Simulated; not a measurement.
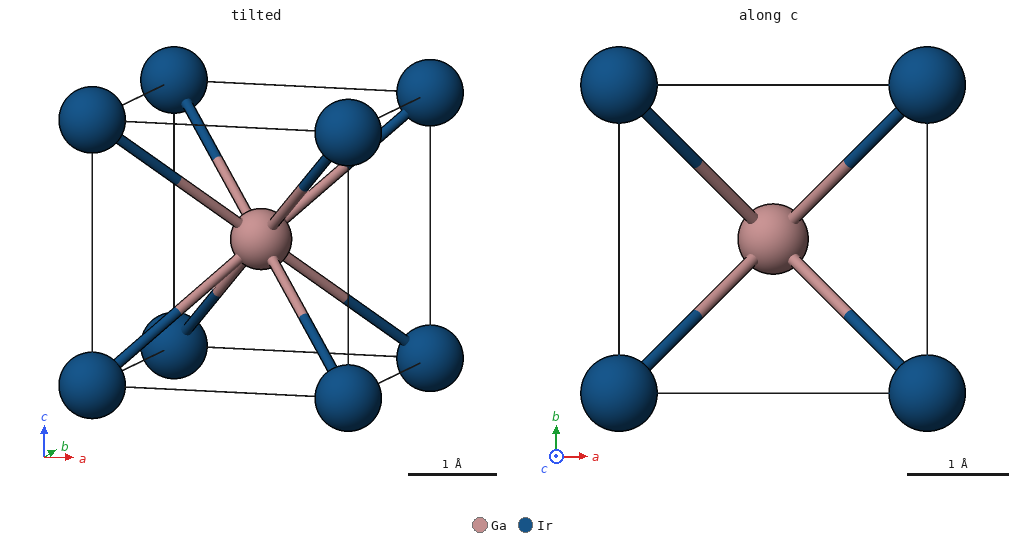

The figure gives a ball-and-stick picture of the atoms, viewed slightly off an axis and along the c axis. The frame is the conventional unit cell; atoms at its boundary are shown with their periodic copies. Cell: a = 3.06 Å, b = 3.06 Å, c = 3.06 Å, α = 90.00°, β = 90.00°, γ = 90.00°.

Provenance: a structure type filled with these elements by a generator (whether the compound takes this form wasn't checked). Earlier steps of the study may have refined or changed the cell and positions. A calculation with the program used it as input.

> Explain the picture.

Formula: GaIr. Its lattice is primitive cubic, its space group Pm-3m (No. 221). It belongs to the family called caesium chloride (CsCl, B2) type. It has 2 atoms to the cell (1 Ga, 1 Ir). Ga bonds to eight Ir in a cubic arrangement at about 2.6 Å. The coordination shell of Ir holds eight Ga in a cubic arrangement at about 2.6 Å. Not all metal-metal contacts are counted. The bonds build a three-dimensional framework.

All computed values are from DFT LDA, scalar-relativistic, plane waves, PAW. Settings: 420 eV cutoff, an 18×18×18 mesh of k-points, Gaussian smearing of 0.1 eV, no spin polarisation.

> Classify it as metallic or gapped, with the value.

A metal: bands cross the Fermi level.

> What charge does Bader's analysis assign to each element?

Ga +0.75 e; Ir -0.75 e.

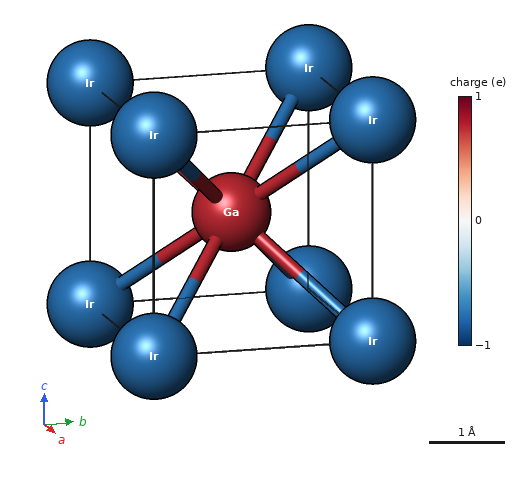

The atoms coloured by those charges. The run's cell of 2 atoms is drawn.

> Is this an equilibrium geometry for the method given?

No. All forces vanish to within 0.01 eV/Å. The pressure is -13.0 GPa, so the cell would contract.

Time and hardware: the LDA single point behind this (2 atoms in its input) took 51 s (wall time) on one thread of Intel Xeon at 2.5 GHz (Skylake/Cascade Lake), with a peak memory of 0.44 GiB. Command: `dft run input.yaml --threads 1 --pin off --max-ram 2560MiB --backend cpu --events-out ev --progress --plain --runs-dir out`. The host was shared, and the program was a development build.
